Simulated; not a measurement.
# C3H8AlCl: molecular dynamics

The plan is to follow the molecule's vibrations and see whether its bonds hold. The start is relaxed first. Runs: 241 steps of 0.5 fs under a Langevin thermostat at 300 K; 250 steps of 1 fs at constant energy (fourth-order Milne integrator), with velocities drawn for 100 K. SMILES of the start: [CH3][Al]([CH3])[CH2]Cl.

Method: RKS PBE0/STO-3G.

### 1 The system as given

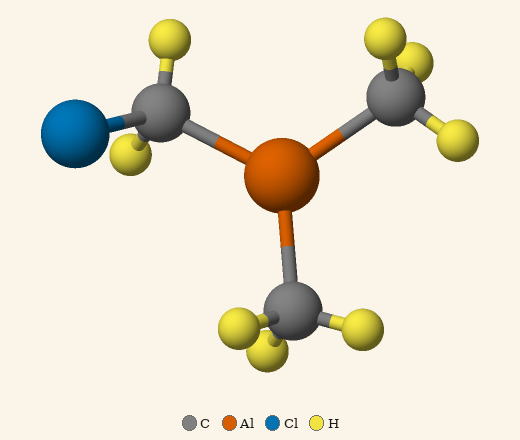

The starting structure, seen from a chosen angle (carbon grey, aluminium orange, chlorine blue, hydrogen yellow).

Coordinates:

```xyz
13

C    -1.6051   -0.7619    0.8433
Al    0.0040   -0.0510   -0.0363
C     1.6873   -1.0328    0.1826
C     0.0317    1.6249   -1.1305
Cl   -0.5806    2.9620   -0.1287
H    -2.0417    0.0705    1.5263
H    -1.4013   -1.6434    1.3988
H    -2.3763   -0.9133    0.0468
H     2.1018   -1.3382   -0.7538
H     2.4675   -0.3683    0.7029
H     1.5392   -1.9253    0.8555
H     0.9914    1.8357   -1.5046
H    -0.7975    1.5064   -1.9874
```

### 2 Relaxing the start

The input, input.yaml:

```yaml
crystal:
  periodic: [false, false, false]
  atoms:
    - { symbol: C, position_ang: [-1.6051, -0.7619, 0.8433] }
    - { symbol: Al, position_ang: [0.004, -0.051, -0.0363] }
    - { symbol: C, position_ang: [1.6873, -1.0328, 0.1826] }
    - { symbol: C, position_ang: [0.0317, 1.6249, -1.1305] }
    - { symbol: Cl, position_ang: [-0.5806, 2.962, -0.1287] }
    - { symbol: H, position_ang: [-2.0417, 0.0705, 1.5263] }
    - { symbol: H, position_ang: [-1.4013, -1.6434, 1.3988] }
    - { symbol: H, position_ang: [-2.3763, -0.9133, 0.0468] }
    - { symbol: H, position_ang: [2.1018, -1.3382, -0.7538] }
    - { symbol: H, position_ang: [2.4675, -0.3683, 0.7029] }
    - { symbol: H, position_ang: [1.5392, -1.9253, 0.8555] }
    - { symbol: H, position_ang: [0.9914, 1.8357, -1.5046] }
    - { symbol: H, position_ang: [-0.7975, 1.5064, -1.9874] }
basis:
  gaussian: { orbitals: STO-3G }
hamiltonian:
  xc: pbe0
relax:
  f_tol: 0.02
  max_steps: 40
output:
  orbitals: {}
```

Started as:

```bash
$ dft run input.yaml --threads 1 --pin off --max-ram 2048MiB --backend cpu --events-out ev --progress --plain --runs-dir out
```

Standard output (excerpt; [...] marks lines left out):

```text
Warning: RAYON_NUM_THREADS=1 ignored (pool sized by the plan → 1); use --threads N
[...]
Functional definition: PBE0
[...]
563 factors; integrals over basis functions are off by at most 1.2e-5 eV
[...]
mean field -22097.47696756 eV, -812.0673003500 hartree, gradient 1.5e-5 eV, S^2 0.000000; 0 other end points of the search recorded, 0 dependent functions left out
[...]
reference -22097.47698850 eV, -812.0673011195 hartree; 28, 28 occupied and 13, 13 virtual orbitals, 563 factors
relax step   1: F+E_penalty+E_count = -22097.47696756 eV  Δ(F+E_penalty+E_count) = +0.000e0 eV  max|allowed force component| = 4.356e0 eV/Å  Δτ_max = 0.0000 Å  (21 SCF iters, accepted)
[...]
relax step   4: F+E_penalty+E_count = -22098.24451846 eV  Δ(F+E_penalty+E_count) = -5.269e-3 eV  max|allowed force component| = 7.649e-2 eV/Å  Δτ_max = 0.0364 Å  (24 SCF iters, accepted)
[...]
relax step   7: F+E_penalty+E_count = -22098.26178098 eV  Δ(F+E_penalty+E_count) = -7.194e-3 eV  max|allowed force component| = 1.447e-1 eV/Å  Δτ_max = 0.0327 Å  (24 SCF iters, accepted)
[...]
relax step  10: F+E_penalty+E_count = -22098.27921371 eV  Δ(F+E_penalty+E_count) = -4.105e-3 eV  max|allowed force component| = 3.333e-1 eV/Å  Δτ_max = 0.1866 Å  (23 SCF iters, accepted)
[...]
relax step  13: F+E_penalty+E_count = -22098.29851794 eV  Δ(F+E_penalty+E_count) = -1.210e-3 eV  max|allowed force component| = 4.215e-2 eV/Å  Δτ_max = 0.0354 Å  (23 SCF iters, accepted)
[...]
relax step  14: F+E_penalty+E_count = -22098.29913097 eV  Δ(F+E_penalty+E_count) = -6.130e-4 eV  max|allowed force component| = 7.520e-2 eV/Å  Δτ_max = 0.0708 Å  (23 SCF iters, accepted)
[...]
relax step  15: F+E_penalty+E_count = -22098.30001236 eV  Δ(F+E_penalty+E_count) = -8.814e-4 eV  max|allowed force component| = 4.434e-2 eV/Å  Δτ_max = 0.0103 Å  (25 SCF iters, accepted)
[...]
566 factors; integrals over basis functions are off by at most 1.2e-5 eV
mean field -22098.30118950 eV, -812.0975899476 hartree, gradient 2.0e-5 eV, S^2 0.000000; 0 other end points of the search recorded, 0 dependent functions left out
[...]
reference -22098.30121032 eV, -812.0975907128 hartree; 28, 28 occupied and 13, 13 virtual orbitals, 566 factors
```

### 3 More of the same log: start relaxed

Output, continued (excerpt; [...] marks lines left out):

```text
relax step  16: F+E_penalty+E_count = -22098.30118950 eV  Δ(F+E_penalty+E_count) = -1.177e-3 eV  max|allowed force component| = 1.226e-2 eV/Å  Δτ_max = 0.0421 Å  (23 SCF iters, accepted)
[...]
relax step  19: F+E_penalty+E_count = -22098.30165014 eV  Δ(F+E_penalty+E_count) = +3.954e-4 eV  max|allowed force component| = 1.429e-1 eV/Å  Δτ_max = 0.0976 Å  (22 SCF iters, rejected (line search))
[...]
relax step  22: F+E_penalty+E_count = -22098.30328836 eV  Δ(F+E_penalty+E_count) = -9.009e-4 eV  max|allowed force component| = 3.245e-2 eV/Å  Δτ_max = 0.0488 Å  (23 SCF iters, accepted)
[...]
relax step  25: F+E_penalty+E_count = -22098.30545152 eV  Δ(F+E_penalty+E_count) = -7.911e-4 eV  max|allowed force component| = 9.848e-3 eV/Å  Δτ_max = 0.0323 Å  (23 SCF iters, accepted)
[...]
Atom 3 at    -0.077477     1.480000    -1.158374 Å, force     0.000532    -0.001650     0.004157 eV/Å
Atom 4 at     0.189588     2.351626     0.511848 Å, force     0.000059    -0.003247     0.002319 eV/Å
Atom 5 at    -2.389831     0.066541     0.798220 Å, force    -0.004556    -0.000197    -0.001018 eV/Å
Atom 6 at    -1.521057    -1.225899     1.621806 Å, force    -0.000760     0.001297     0.001048 eV/Å
Atom 7 at    -2.105790    -1.464146    -0.016570 Å, force     0.001616     0.000392     0.000265 eV/Å
Atom 8 at     1.883035    -1.651185    -0.562389 Å, force    -0.001575     0.000438     0.000803 eV/Å
Atom 9 at     2.510391    -0.179850     0.164648 Å, force     0.004179    -0.000740    -0.002193 eV/Å
Atom 10 at     1.757630    -1.412893     1.172837 Å, force     0.001151     0.001441     0.000740 eV/Å
Atom 11 at     0.764479     1.805475    -1.786787 Å, force    -0.000491    -0.000987    -0.000880 eV/Å
Atom 12 at    -1.017323     1.896538    -1.549408 Å, force     0.000039    -0.001083    -0.000935 eV/Å
Dipole moment:    -0.054362    -0.211666    -0.327064 e Å
```

Run time: 78 s. Hardware: 1 thread of Intel Xeon Platinum 8375C at 2.90GHz (Ice Lake), shared host; peak memory 0.14 GiB.

Relaxation path:

```tsv
step	energy from step 1 (eV)	largest force component (eV/Å)
1	0.0000	4.3557
2	-0.7261	0.7883
3	-0.7623	0.2638
4	-0.7676	0.0765
5	-0.7752	0.0699
6	-0.7776	0.3257
7	-0.7848	0.1447
8	-0.7906	0.0740
9	-0.7981	0.2693
10	-0.8022	0.3333
11	-0.8124	0.1850
12	-0.8203	0.0262
13	-0.8216	0.0421
14	-0.8222	0.0752
15	-0.8230	0.0443
16	-0.8242	0.0123
17x	-0.8053	0.4601
18	-0.8251	0.0215
19x	-0.8247	0.1429
20x	-0.8244	0.1069
21	-0.8254	0.0047
22	-0.8263	0.0324
23	-0.8264	0.1159
24	-0.8277	0.0529
25	-0.8285	0.0098
26	-0.8290	0.0996
27	-0.8297	0.0544
28	-0.8303	0.0099
```

Step 1 is the start. 3 steps were tried and not accepted (marked x).

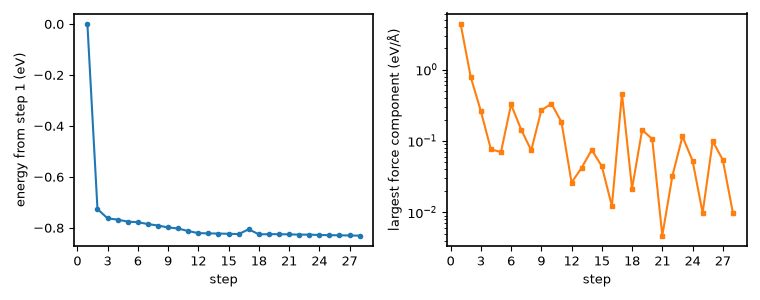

Energy and largest force along the relaxation.

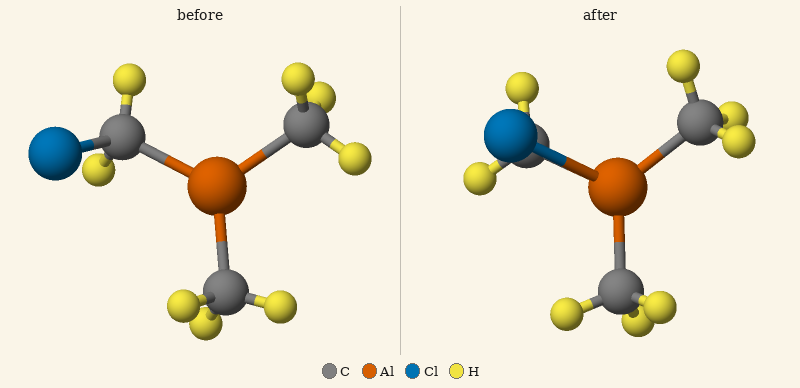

The structure before (left) and after (right), drawn at the same scale.

After: Bond lengths: C1–Al2 1.903 Å, Al2–C3 1.903 Å, Al2–C4 1.912 Å, Al2–Cl5 2.497 Å, C4–Cl5 1.903 Å, C1–H6 1.094 Å, C1–H7 1.094 Å, C1–H8 1.096 Å, C3–H9 1.096 Å, C3–H10 1.094 Å, C3–H11 1.094 Å, C4–H12 1.100 Å, C4–H13 1.100 Å. Angles (14 of 25 angles, heavy atoms first): C1–Al2–C3 124.8°, C1–Al2–C4 117.6°, C1–Al2–Cl5 108.7°, C3–Al2–C4 117.6°, C3–Al2–Cl5 108.7°, C4–Al2–Cl5 49.0°, Al2–C4–Cl5 81.8°, Al2–Cl5–C4 49.3°, Al2–C1–H6 112.4°, Al2–C1–H7 112.3°, Al2–C1–H8 111.2°, Al2–C3–H9 111.2°, Al2–C3–H10 112.3°, Al2–C3–H11 112.3°.

Pairs that crossed the distance rule for bonds on the way: came closer Al2–Cl5.

### 4 Run 1

241 steps of 0.5 fs under a Langevin thermostat at 300 K, from the relaxed start.

The input, input.yaml:

```yaml
crystal:
  periodic: [false, false, false]
  atoms:
    - { symbol: C, position_ang: [-1.651781, -0.728362, 0.656243] }
    - { symbol: Al, position_ang: [-0.008654, -0.073583, -0.046782] }
    - { symbol: C, position_ang: [1.687191, -0.898962, 0.209608] }
    - { symbol: C, position_ang: [-0.077477, 1.48, -1.158374] }
    - { symbol: Cl, position_ang: [0.189588, 2.351626, 0.511848] }
    - { symbol: H, position_ang: [-2.389831, 0.066541, 0.79822] }
    - { symbol: H, position_ang: [-1.521057, -1.225899, 1.621806] }
    - { symbol: H, position_ang: [-2.10579, -1.464146, -0.01657] }
    - { symbol: H, position_ang: [1.883035, -1.651185, -0.562389] }
    - { symbol: H, position_ang: [2.510391, -0.17985, 0.164648] }
    - { symbol: H, position_ang: [1.75763, -1.412893, 1.172837] }
    - { symbol: H, position_ang: [0.764479, 1.805475, -1.786787] }
    - { symbol: H, position_ang: [-1.017323, 1.896538, -1.549408] }
basis:
  gaussian: { orbitals: STO-3G }
hamiltonian:
  xc: pbe0
md:
  timestep: 0.5
  n_steps: 241
  ensemble: nvt_langevin
  temperature: 300.0
  initial_velocities: maxwell_boltzmann
  seed: 861185
  friction: 0.01
```

Started as:

```bash
$ dft run input.yaml --threads 1 --pin off --max-ram 2048MiB --backend cpu --events-out ev --progress --plain --runs-dir out
```

Standard output (excerpt; [...] marks lines left out):

```text
Warning: RAYON_NUM_THREADS=1 ignored (pool sized by the plan → 1); use --threads N
[...]
[... 1 set-up line as earlier in the session ...]
[...]
567 factors; integrals over basis functions are off by at most 1.5e-5 eV
[...]
mean field -22098.30729946 eV, -812.0978144846 hartree, gradient 3.2e-5 eV, S^2 0.000000; 0 other end points of the search recorded, 0 dependent functions left out
[...]
reference -22098.30732030 eV, -812.0978152504 hartree; 28, 28 occupied and 13, 13 virtual orbitals, 567 factors
md step     0: t =     0.00 fs  T =   276.9 K  F+E_penalty+E_count = -22098.30729946 eV  E_kin = 0.465336 eV  (21 SCF iters)
[...]
md step    29: t =    14.50 fs  T =   203.2 K  F+E_penalty+E_count = -22098.12791958 eV  E_kin = 0.341380 eV  (25 SCF iters)
[...]
md step    58: t =    29.00 fs  T =   280.1 K  F+E_penalty+E_count = -22098.17998723 eV  E_kin = 0.470599 eV  (22 SCF iters)
[...]
md step    87: t =    43.50 fs  T =   198.6 K  F+E_penalty+E_count = -22098.03876712 eV  E_kin = 0.333651 eV  (26 SCF iters)
[...]
md step   116: t =    58.00 fs  T =   236.7 K  F+E_penalty+E_count = -22098.08649291 eV  E_kin = 0.397779 eV  (25 SCF iters)
md step   117: t =    58.50 fs  T =   214.8 K  F+E_penalty+E_count = -22098.04515598 eV  E_kin = 0.360875 eV  (25 SCF iters)
md step   118: t =    59.00 fs  T =   205.3 K  F+E_penalty+E_count = -22098.00858338 eV  E_kin = 0.344974 eV  (24 SCF iters)
```

### 5 The log goes on: dynamics from the start

Output, continued (excerpt; [...] marks lines left out):

```text
md step   119: t =    59.50 fs  T =   193.0 K  F+E_penalty+E_count = -22097.98261064 eV  E_kin = 0.324353 eV  (25 SCF iters)
[...]
md step   149: t =    74.50 fs  T =   274.5 K  F+E_penalty+E_count = -22098.10593639 eV  E_kin = 0.461291 eV  (25 SCF iters)
[...]
md step   179: t =    89.50 fs  T =   254.2 K  F+E_penalty+E_count = -22098.00444397 eV  E_kin = 0.427231 eV  (25 SCF iters)
[...]
md step   209: t =   104.50 fs  T =   179.2 K  F+E_penalty+E_count = -22098.04739109 eV  E_kin = 0.301045 eV  (24 SCF iters)
[...]
md step   239: t =   119.50 fs  T =   173.0 K  F+E_penalty+E_count = -22097.94655230 eV  E_kin = 0.290755 eV  (25 SCF iters)
md step   240: t =   120.00 fs  T =   173.8 K  F+E_penalty+E_count = -22097.92826823 eV  E_kin = 0.292044 eV  (19 SCF iters)
[...]
Atom 3 at     0.179963     1.638013    -0.687183 Å, force     1.245894     1.124792    -0.788820 eV/Å
Atom 4 at     0.492771     2.537559     0.950443 Å, force    -0.162623    -0.395526    -0.572658 eV/Å
Atom 5 at    -1.999331    -0.457552     1.337103 Å, force    -0.117608     0.035578     0.165326 eV/Å
Atom 6 at    -1.595412    -1.943289     0.472495 Å, force     0.156483    -0.910885     0.476392 eV/Å
Atom 7 at    -2.282040    -0.643223    -0.422999 Å, force     0.531461     0.038561     1.115881 eV/Å
Atom 8 at     2.198513    -1.278306    -0.749004 Å, force     0.549791    -0.140572    -1.751621 eV/Å
Atom 9 at     2.518854    -0.212629     0.562730 Å, force    -0.239638    -0.802375     0.412335 eV/Å
Atom 10 at     1.772471    -1.945820     0.740293 Å, force     0.263530     1.588691     0.171332 eV/Å
Atom 11 at     1.113575     1.841999    -1.294795 Å, force    -0.757035    -0.203139     0.731412 eV/Å
Atom 12 at    -0.604857     2.227642    -1.205844 Å, force    -0.138878    -0.488355     0.458523 eV/Å
Dipole moment:    -0.113999    -0.413854    -0.438825 e Å
```

Run time: 11 min. Hardware: 1 thread of Intel Xeon Platinum 8375C at 2.90GHz (Ice Lake), shared host; peak memory 0.21 GiB.

### 6 The trajectory

One step in 10; energies are changes from step 0:

```tsv
time (fs)	T (K)	potential energy change (meV/atom)
0.0	277	0.0
5.0	231	10.6
10.0	263	11.1
15.0	197	14.8
20.0	206	11.3
25.0	176	18.0
30.0	205	17.9
35.0	165	21.0
40.0	147	26.6
45.0	194	23.3
50.0	191	24.7
55.0	231	20.7
60.0	190	26.0
65.0	227	18.3
70.0	205	23.8
75.0	289	14.0
80.0	208	25.0
85.0	250	22.3
90.0	245	25.4
95.0	248	23.4
100.0	161	25.4
105.0	177	20.5
110.0	163	25.9
115.0	194	23.2
120.0	174	29.2
120.5	185	28.7
```

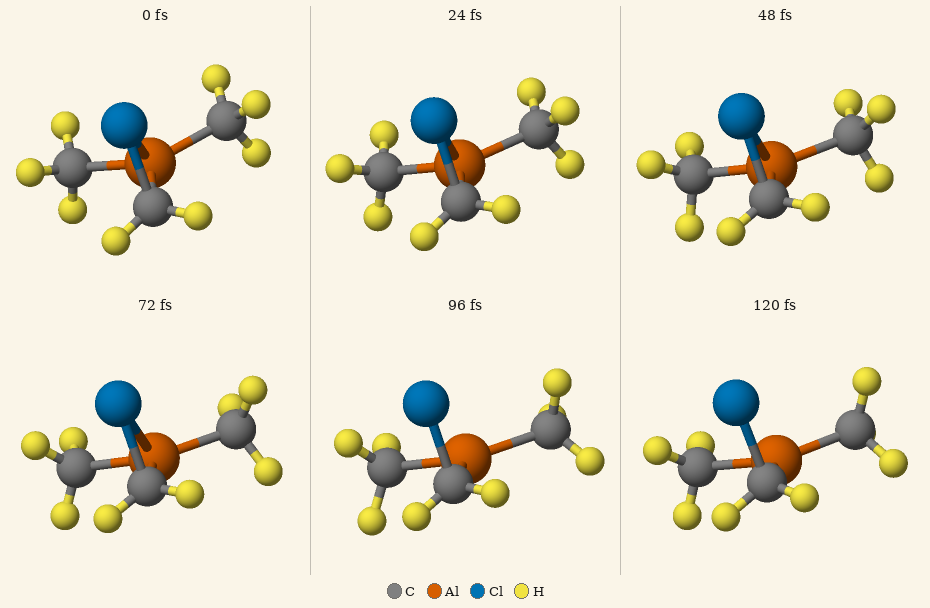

The system at six times, viewed from a free direction. Sticks join atoms within a bonding distance in each frame.

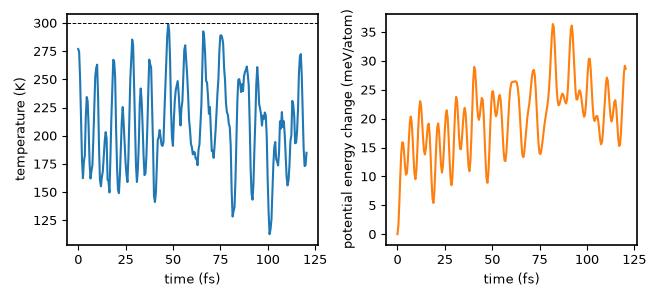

Time series of the run, each on its own scale. The dashed line is the set temperature.

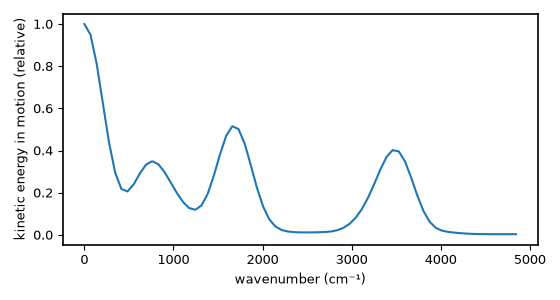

Power spectrum of the mass-weighted velocities; a run of 120 fs resolves no finer than about 550 cm⁻¹.

(Part 1 of 2 ends here.)
